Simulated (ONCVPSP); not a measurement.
# Pseudopotential generation for Ge: ONCV, PBEsol

Task: generate the file, and judge it by its errors in other configurations, its logarithmic derivatives, its ghosts and its cutoff.

Method: ONCVPSP 4.0.1, PBEsol, scalar-relativistic.

### 1 Settings

The settings as typed:

```
element                 : germanium (Ge, Z = 32)
type                    : optimised norm-conserving Vanderbilt (ONCV)
frozen core             : [Ar] 3d10
valence charge          : 4
reference configuration : 4s2 4p2
partial waves           : 4s: rc 1.80 bohr, ncon 3, nbas 6, qcut 4.2 1/bohr, local; 4p: rc 2.45 bohr, ncon 5, nbas 9, qcut 3.8 1/bohr, 2 projectors, debl 3 Ha
local potential         : the s channel
core correction         : Teter function, parameters optimised by the program
```

### 2 The generation run

Ge.dat reads:

```
# ATOM AND REFERENCE CONFIGURATION
# atsym  z   nc   nv     iexc    psfile
  Ge 32.00    6    2  -116133      upf
#
#   n    l    f
    1    0    2.00
    2    0    2.00
    2    1    6.00
    3    0    2.00
    3    1    6.00
    3    2   10.00
    4    0    2.00
    4    1    2.00
#
# PSEUDOPOTENTIAL AND OPTIMIZATION
# lmax
    1
#
#   l,   rc,      ep,       ncon, nbas, qcut
    0    1.80    0.00    3    6    4.20
    1    2.45    0.00    5    9    3.80
#
# LOCAL POTENTIAL
# lloc, lpopt,  rc(5),   dvloc0
    0    5    1.80    0.00
#
# VANDERBILT-KLEINMAN-BYLANDER PROJECTORs
# l, nproj, debl
    0    0    1.60
    1    2    3.00
#
# MODEL CORE CHARGE
# icmod, fcfact, rcfact
    4    0.60    0.00
#
# LOG DERIVATIVE ANALYSIS
# epsh1, epsh2, depsh
   -2.00    5.00    0.02
#
# OUTPUT GRID
# rlmax, drl
    6.00    0.01
#
# TEST CONFIGURATIONS
# ncnf
    4
# nvcnf
#   n    l    f
    2
    4    0    2.00
    4    1    1.00
#
    2
    4    0    2.00
    4    1    0.00
#
    2
    4    0    1.00
    4    1    0.00
#
    2
    4    0    0.00
    4    1    4.00
#
```

Run with:

```sh
$ oncvpsp.x < Ge.dat > Ge.out
```

The output, Ge.out (without the consistency checks and plot data):

```text
ONCVPSP  (Optimized Norm-Conservinng Vanderbilt PSeudopotential)
scalar-relativistic version 4.0.1

#   n    l    f        energy (Ha)
    1    0    2.00    -4.0247926E+02
    2    0    2.00    -5.0369946E+01
    2    1    6.00    -4.4028549E+01
    3    0    2.00    -6.1781554E+00
    3    1    6.00    -4.2418163E+00
    3    2   10.00    -1.0772108E+00
    4    0    2.00    -4.3157489E-01
    4    1    2.00    -1.4321623E-01

Reference configufation results
  iterations    26
  all-electron total energy (Ha)   -2.09729404D+03

Begin loop to  construct optimized pseudo wave functions
and semi-local pseudopoentials for all angular momenta

Calculating optimized projector #   1

 for l=   0

    Fraction of norm inside rc  0.394235
    Optimizing pswf for qcut=   4.19 a_B^-1,  ecut=   8.79 Ha
    Residual kinetic energy error=  3.66D-04 Ha

    Energy error per electron        Cutoff
         Ha          eV             Ha
         0.01000     0.27211        5.30
         0.00100     0.02721        7.73
         0.00010     0.00272       20.34
         0.00001     0.00027       39.73

   Wellstate for l =  1  n =  7
     eigenvalue =   2.8568
     asymptotic potential =   3.3568
     half-point radius =  4.7160

Calculating optimized projector #   1

 for l=   1

    Fraction of norm inside rc  0.424653
    Optimizing pswf for qcut=   3.81 a_B^-1,  ecut=   7.25 Ha
    Residual kinetic energy error=  1.42D-04 Ha

    Energy error per electron        Cutoff
         Ha          eV             Ha
         0.01000     0.27211        1.79
         0.00100     0.02721        2.97
         0.00010     0.00272        8.06
         0.00001     0.00027       37.62

Calculating optimized projector #   2

 for l=   1

    Fraction of norm inside rc  0.154329
    Optimizing pswf for qcut=   3.81 a_B^-1,  ecut=   7.25 Ha
    Residual kinetic energy error=  5.56D-03 Ha

    Energy error per electron        Cutoff
         Ha          eV             Ha
         0.01000     0.27211        6.48
         0.00100     0.02721       13.94
         0.00010     0.00272       46.32
         0.00001     0.00027       54.93

Construct Vanderbilt / Kleinmman-Bylander projectors

B matrix Hermiticity error, ll=   1
   1   2    8.3589E-05

  Orthonormal projector coefficients -7.2356E+00  1.4329E+00

Model core correction analysis
  based on d2Exc/dn_idn_j

d2excae - all-electron derivatives

   -3.190151D-02   -2.442853D-02
   -2.442777D-02   -2.641471D-02

d2excps - pseudofunction derivatives with no core correction

   -4.172345D-02   -2.845061D-02
   -2.845388D-02   -2.787378D-02

rms 2nd derivative error    5.722457E-03

rmatch, rhocmatch    1.5203    0.6875

Coarse scan for minimum error
  matrix elements: rms 2nd-derivative errors (mHa)
  column index : amplitude prefactor to rhocmatch
  row index : scale prefactor to rmatch

         1.500  2.000  2.500  3.000  3.500  4.000  4.500  5.000  5.500  6.000

  1.0    4.493  4.253  4.078  3.943  3.836  3.746  3.669  3.602  3.540  3.484
  1.1    4.039  3.699  3.436  3.223  3.044  2.888  2.749  2.623  2.507  2.398
  1.2    3.518  3.065  2.700  2.394  2.128  1.892  1.679  1.482  1.300  1.129
  1.3    2.933  2.352  1.872  1.463  1.102  0.780  0.489  0.233  0.128  0.314
  1.4    2.290  1.574  0.984  0.504  0.284  0.543  0.893  1.233  1.554  1.857
  1.5    1.610  0.804  0.441  0.830  1.348  1.842  2.300  2.724  3.119  3.488
  1.6    0.973  0.649  1.282  1.987  2.637  3.230  3.772  4.270  4.731  5.159
  1.7    0.760  1.461  2.381  3.221  3.974  4.653  5.269  5.832  6.350  6.830
  1.8    1.310  2.454  3.531  4.482  5.325  6.079  6.758  7.376  7.941  8.460
  1.9    2.126  3.492  4.695  5.742  6.661  7.475  8.205  8.864  9.462 10.010

Nelder-Mead iteration
 converged in  30 steps
amplitude prefactor, scale prefactor
    7.6343    1.2398

Optimized Teter model core charge

d2excps - pseudofunction derivatives with core correction

   -3.191947D-02   -2.440557D-02
   -2.440505D-02   -2.645894D-02

rms 2nd derivative error    2.881757E-05

Pseudoatom total energy   -3.845001

Diagnostic tests using Vanderbilt-Kleinman-Bylander pseudopotentials
  1 or more projectors used as specified by nproj input data

   l    rcore       rmatch      e in        delta e   norm test  slope test

   0   1.8083582   1.8632638  -0.4315749   0.0000086   1.0000086   1.0001979

   1   2.4534740   2.5279668  -0.1432162  -0.0000005   1.0000020   1.0000084
   1   2.4534740   2.5279668   2.8567838   0.0000383   0.9999979   0.9999979

 Testing for bound ghosts
   n   l    E NL Schr. Eq   E Basis Diag.   E Cutoff

   2   1       -0.143217       -0.139844     65.43

 Testing for highly-localized positive-energy ghosts
       l    <radius>/rc     E Basis Diag.   E Cutoff

       1        0.933781        4.690706     65.43  WARNING - GHOST(+)

Test configuration 0

   n   l     f        eae           eps        diff
   1   0  2.0000 -402.47925915
   2   0  2.0000  -50.36994596
   2   1  6.0000  -44.02854919
   3   0  2.0000   -6.17815540
   3   1  6.0000   -4.24181632
   3   2 10.0000   -1.07721084
   4   0  2.0000   -0.43157489   -0.43156631    8.57D-06
   4   1  2.0000   -0.14321623   -0.14321669   -4.58D-07

    Total energies and differences
      AE_ref= -2.09729404D+03  AE_tst= -2.09729404D+03  dif=  0.00D+00
      PS_ref= -3.84500138D+00  PS_tst= -3.84500138D+00  dif= -6.66D-15
      PSP excitation error=  6.66D-15

Test configuration 1

   n   l     f        eae           eps        diff
   1   0  2.0000 -402.81481964
   2   0  2.0000  -50.70273372
   2   1  6.0000  -44.36169648
   3   0  2.0000   -6.51055147
   3   1  6.0000   -4.57423367
   3   2 10.0000   -1.40889149
   4   0  2.0000   -0.73106627   -0.73181455   -7.48D-04
   4   1  1.0000   -0.41368296   -0.41388783   -2.05D-04

    Total energies and differences
      AE_ref= -2.09729404D+03  AE_tst= -2.09702014D+03  dif=  2.74D-01
      PS_ref= -3.84500138D+00  PS_tst= -3.57101622D+00  dif=  2.74D-01
      PSP excitation error= -8.41D-05

Test configuration 2

   n   l     f        eae           eps        diff
   1   0  2.0000 -403.22436181
   2   0  2.0000  -51.10592045
   2   1  6.0000  -44.76566347
   3   0  2.0000   -6.91266269
   3   1  6.0000   -4.97630339
   3   2 10.0000   -1.80910453
   4   0  2.0000   -1.07613442   -1.07983829   -3.70D-03

    Total energies and differences
      AE_ref= -2.09729404D+03  AE_tst= -2.09645239D+03  dif=  8.42D-01
      PS_ref= -3.84500138D+00  PS_tst= -3.00233813D+00  dif=  8.43D-01
      PSP excitation error= -1.02D-03

Test configuration 3

   n   l     f        eae           eps        diff
   1   0  2.0000 -403.75293915
   2   0  2.0000  -51.62171909
   2   1  6.0000  -45.28256486
   3   0  2.0000   -7.42891696
   3   1  6.0000   -5.49206982
   3   2 10.0000   -2.31953567
   4   0  1.0000   -1.48424128   -1.49794232   -1.37D-02

    Total energies and differences
      AE_ref= -2.09729404D+03  AE_tst= -2.09517392D+03  dif=  2.12D+00
      PS_ref= -3.84500138D+00  PS_tst= -1.71555484D+00  dif=  2.13D+00
      PSP excitation error= -9.33D-03

Test configuration 4

   n   l     f        eae           eps        diff
   1   0  2.0000 -402.60771578
   2   0  2.0000  -50.49327728
   2   1  6.0000  -44.15183350
   3   0  2.0000   -6.30569103
   3   1  6.0000   -4.36892632
   3   2 10.0000   -1.20061215
   4   1  4.0000   -0.19141694   -0.19201391   -5.97D-04

    Total energies and differences
      AE_ref= -2.09729404D+03  AE_tst= -2.09669824D+03  dif=  5.96D-01
      PS_ref= -3.84500138D+00  PS_tst= -3.24799772D+00  dif=  5.97D-01
      PSP excitation error= -1.20D-03
```

Run time: 3.9 s. Hardware: 1 thread, shared host.

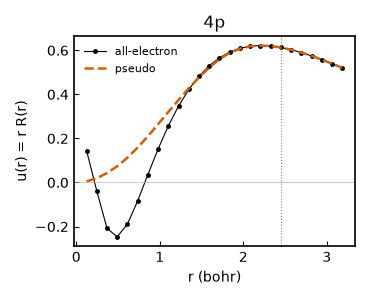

Bound waves of the atom and their pseudo partners (4p), with the matching radii dotted. The curves join 26 sampled radii, too few to resolve the innermost nodes.

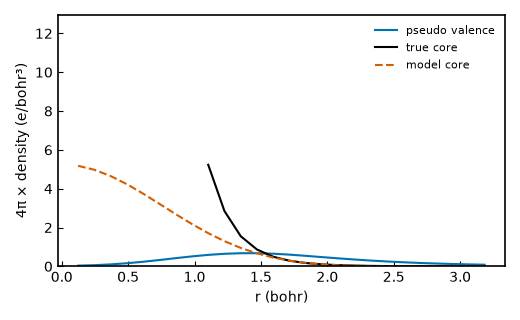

Valence density, true core and model core. The true core is left out near the nucleus, where the program caps it.

### 3 The configuration tests of the same run

Excitation and ionisation energies from 4s2 4p2, with the error of the potential.

```tsv
valence configuration	charge	ΔE all-electron (eV)	error AE − PS (meV)
4s2 4p1	+1	7.453	-2.3
4s2 4p0	+2	22.902	-28
4s1 4p0	+3	57.691	-254
4s0 4p4	0	16.213	-33
```

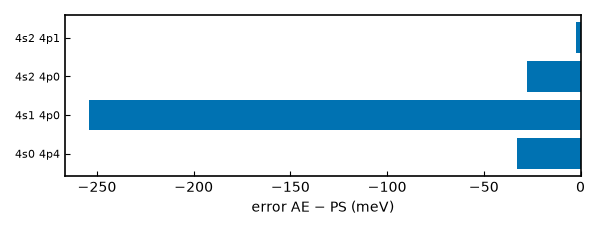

Error of the potential in each test configuration.

### 4 Scattering by logarithmic derivatives

Taken from the files of the generation run. The phase is arctan(r·R′/R) of the radial function R, unwrapped, with energies in Ha. A pole is an energy at which the radial function vanishes at the test radius. The pseudo phase is shifted by a multiple of π to meet the all-electron one at the reference energy. Levels narrower than the energy grid can be missing from the poles. The last column is the largest difference on the grid between −0.5 and +0.5 Ha.

| channel | radius (bohr) | reference (Ha) | poles AE | poles PS | window around the reference with phases within 0.05 rad (Ha) | largest difference near zero (rad) |
| --- | --- | --- | --- | --- | --- | --- |
| s | 1.83 | -0.43 | 1.65 | 1.47 | below 2.2 | 0.006 |
| p | 2.48 | -0.14 | 0.71, 4.81 | 0.71, 4.35 | below 4.4 | 0.001 |

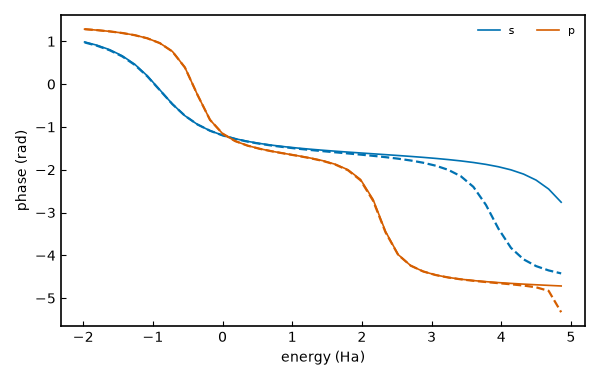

All-electron (solid) and pseudo (dashed) phases against energy.

### 5 Convergence and ghost test

From the same output: the cutoffs (Ha) at which the residual kinetic energy of the hardest occupied pseudo-wave falls to 1 and 0.1 mHa per electron are 7.7 Ha and 20 Ha.

The program's own ghost test: no bound ghost flagged; GHOST(+) flagged for p at 127.6 eV.

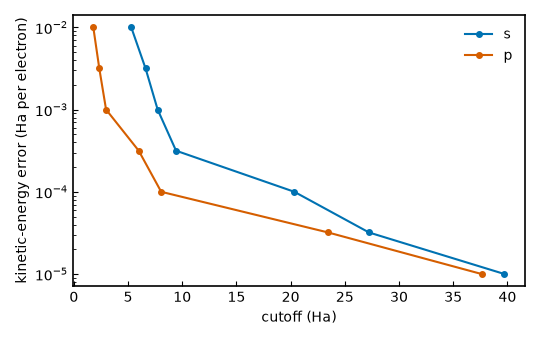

Convergence profile of the first projector's wave in each channel.

### 6 Results

```
                                                quantity                  value
  cutoffs for 1 and 0.1 mHa per electron, occupied waves       7.7 Ha and 20 Ha
                                            bound ghosts             none found
                                          GHOST(+) flags            p at 128 eV
                            largest test error (AE − PS)  -254 meV, for 4s1 4p0
largest phase difference near zero energy, channels read              0.006 rad
 rms error of d²Exc/dn², without and with the model core      5.72 and 0.03 mHa
```

What this shows: By total energies transferability is poor: the largest error is 254 meV on 57.7 eV, for 4s1 4p0. That test lies far up in energy; among those under 40 eV, nearer to bonding, the largest error is 33 meV. The potential is soft on the atom at that tolerance: the looser tolerance needs 7.7 Ha. The tighter tolerance needs 20 Ha, and converged work needs a cutoff nearer that. At the looser tolerance the 4s wave is the slowest; 4p needs 3 Ha. It is free of bound ghosts as far as tested. Near zero energy the phases of the channels with partial waves agree within 0.006 rad. The program also flags highly localised states, GHOST(+) (p). All of this concerns the isolated atom, not yet a solid.
